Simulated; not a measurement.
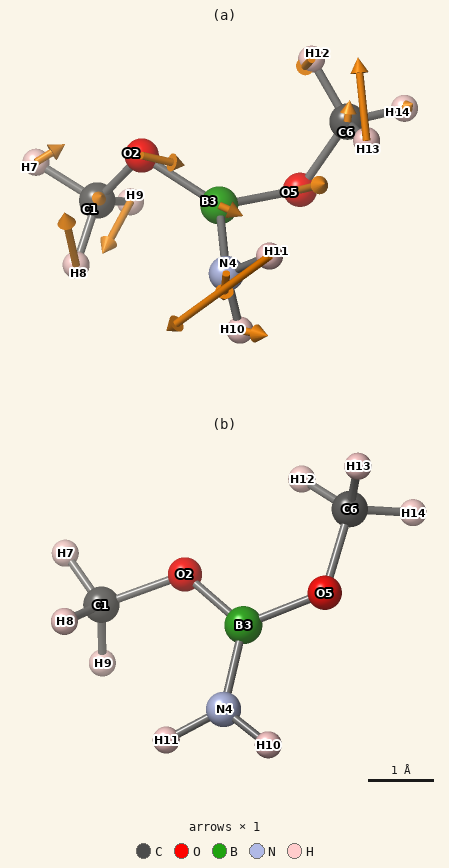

The structure of C$_{2}$H$_{8}$BNO$_{2}$ (coarse preliminary run) before (top) and after (bottom) a relaxation, at one scale. The orange arrows give the displacements, at their true length.

Style: ball-and-stick. Shown from a free direction.

The start comes from a force field.

Theory: RKS PBE-D4/def2-SVP.

The input:
```yaml
crystal:
  periodic: [false, false, false]
  atoms:
    - {symbol: C, position_ang: [-1.952800, 0.821900, -0.639500]}
    - {symbol: O, position_ang: [-1.320300, 0.282000, 0.431300]}
    - {symbol: B, position_ang: [-0.113100, -0.334400, -0.087300]}
    - {symbol: N, position_ang: [-0.020600, -1.776000, -0.538400]}
    - {symbol: O, position_ang: [1.160800, 0.450600, -0.179000]}
    - {symbol: C, position_ang: [1.844800, 0.374700, 1.062400]}
    - {symbol: H, position_ang: [-2.904700, 1.335700, -0.263000]}
    - {symbol: H, position_ang: [-2.266300, 0.119900, -1.411000]}
    - {symbol: H, position_ang: [-1.398000, 1.693100, -1.087400]}
    - {symbol: H, position_ang: [0.229200, -1.793500, -1.505000]}
    - {symbol: H, position_ang: [0.612400, -2.298400, 0.046800]}
    - {symbol: H, position_ang: [1.263000, 0.779700, 1.923800]}
    - {symbol: H, position_ang: [2.107900, -0.662800, 1.261900]}
    - {symbol: H, position_ang: [2.744900, 0.978300, 1.013000]}
basis:
  gaussian: {orbitals: def2-SVP}
hamiltonian: {xc: pbe, dispersion: d4}
relax: {f_tol: 0.03, max_steps: 200}
```

Command:
```bash
dft run in.yaml --threads 4 --pin off --events-out ev --progress --plain --max-ram 11315MiB
```

> Summarise the run.

H11 moves most after the best rigid fit: 2.45 Å. By element the largest moves are H 2.45 Å, O 1.13 Å, N 0.73 Å, B 0.41 Å, C 0.34 Å. Some distances before and after: B3–O5 1.499 → 1.379 Å, B3–N4 1.513 → 1.422 Å, O2–B3 1.451 → 1.386 Å, C1–O2 1.356 → 1.406 Å. Bond angles that change, for instance: C1–O2–B3 106.0° → 121.0°, B3–N4–H11 111.0° → 124.6°, B3–O5–C6 109.1° → 122.0°. Among other motions, groups turn about O2–B3 by about 90°, B3–O5 by about 85°, O5–C6 by about 50°. After 23 accepted moves (27 points after the start) the energy has fallen by 51.5 kcal/mol. Largest force component: 3.5 eV/Å at the start, 0.022 eV/Å at the end. The line search rejected the trial steps at points 15, 20, 23, 26 of the run, counted from 0. The forces were under the threshold at step 22 (counted from 0), but the run went on from there.
